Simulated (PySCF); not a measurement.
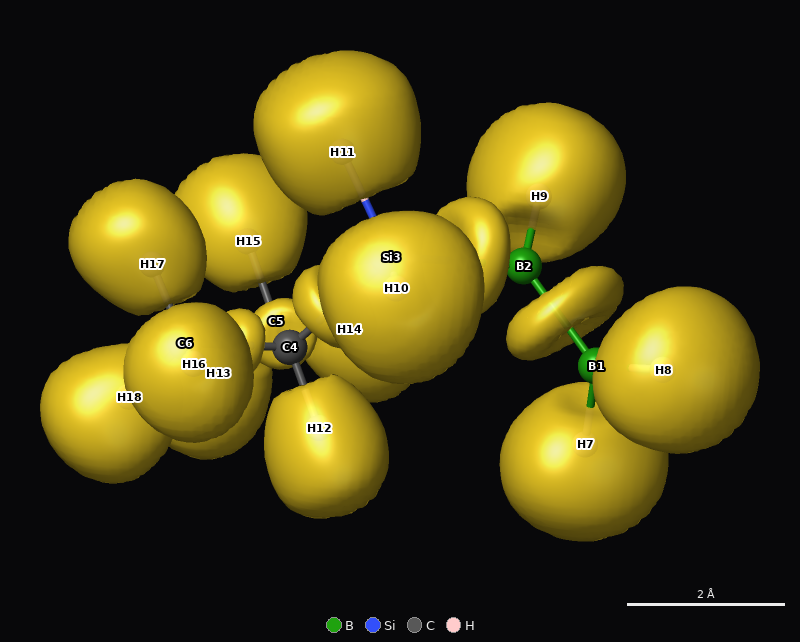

Figure. C₃H₁₂B₂Si. Isosurface of the electron localisation function at 0.8 (yellow), seen from one side. Only the valence region is drawn (cores and ρ < 0.01 e/Å³ removed).

Geometry: GFN2-xTB.

Level of theory: CAM-B3LYP/def2-SVPD, SCF density, gas phase (PySCF).

The calculation's input:

```
{"job": {"kind": "uv", "xc": "CAM-B3LYP", "basis": "def2-SVPD", "nstates": 8, "ntriplets": 3}, "charge": 0, "multiplicity": 1}
B      3.083838    -0.483213     0.351628
B      1.974622    -0.765925    -0.759376
Si     0.509383     0.536315    -0.975225
C     -0.764869     0.280016     0.444712
C     -1.265753    -1.161149     0.482472
C     -1.942674     1.240841     0.330219
H      2.958228    -0.809365     1.474955
H      4.071246     0.119824     0.141262
H      1.910185    -1.703526    -1.462612
H      0.889057     1.964932    -0.918768
H     -0.263969     0.431247    -2.234078
H     -0.259244     0.483415     1.395937
H     -1.980385    -1.301736     1.294156
H     -0.441687    -1.857507     0.629739
H     -1.764974    -1.415010    -0.451053
H     -1.599454     2.272449     0.334603
H     -2.485180     1.068991    -0.596825
H     -2.637131     1.105717     1.159972
```

Launched as:

```sh
OMP_NUM_THREADS=1 python probes_run.py task.json out
```

**Where are the electrons localised?**

At this value the surface marks out one region between bonded B–B atoms (shared pairs), one region between bonded B–Si atoms (shared pairs), two regions between bonded C–C atoms (shared pairs), one region between bonded C–Si atoms (shared pairs) and twelve regions around hydrogen nuclei.

Values along some short contacts:
C–C (1.52 Å): the ELF peaks at about 0.95 between the atoms: a covalent bond. B–B (1.60 Å): the ELF peaks at about 1 between the atoms: a covalent bond.

The TDDFT CAM-B3LYP/def2-SVPD run behind this (18 atoms in its input) took 88 s of wall time on one thread of Arm Neoverse N1, with a peak memory of 1 GiB. The host was shared with other jobs.
